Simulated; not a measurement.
```yaml
crystal:
  periodic: [false, false, false]
  atoms:
    - {symbol: N, position_ang: [-0.157810, -0.079881, -1.177332]}
    - {symbol: H, position_ang: [0.262323, 0.737394, -1.602609]}
    - {symbol: H, position_ang: [0.387089, -0.881139, -1.471236]}
    - {symbol: H, position_ang: [-1.080505, -0.183806, -1.581213]}
basis:
  gaussian: {orbitals: "def2-TZVPPD.json"}
hamiltonian: {xc: {name: B3LYP}, dispersion: d4}
```

What structure does this define?

It has 4 atoms: 1 nitrogen and 3 hydrogen (NH₃). The point group is C3v. Coordination: 1 N trigonal pyramidal.

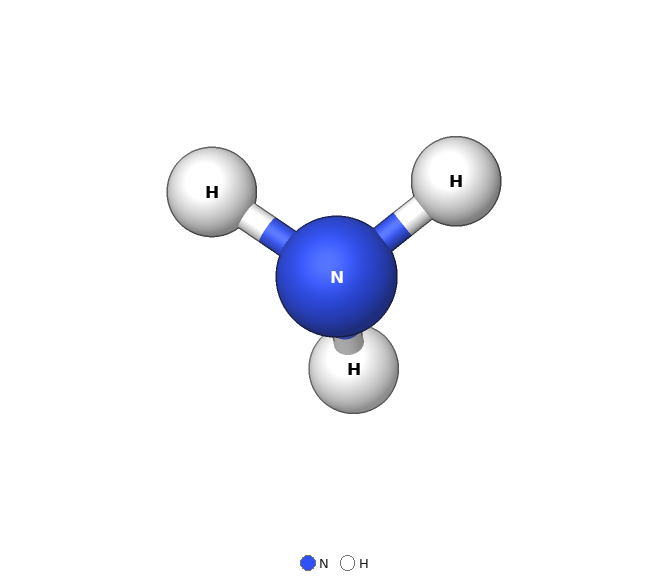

(Drawn from a calculation with the program.)

Time and hardware: the B3LYP-D4/def2-TZVPPD run behind this (4 atoms in its input) took 0.25 s of wall time on 2 threads (processor not recorded). The program was a development build.
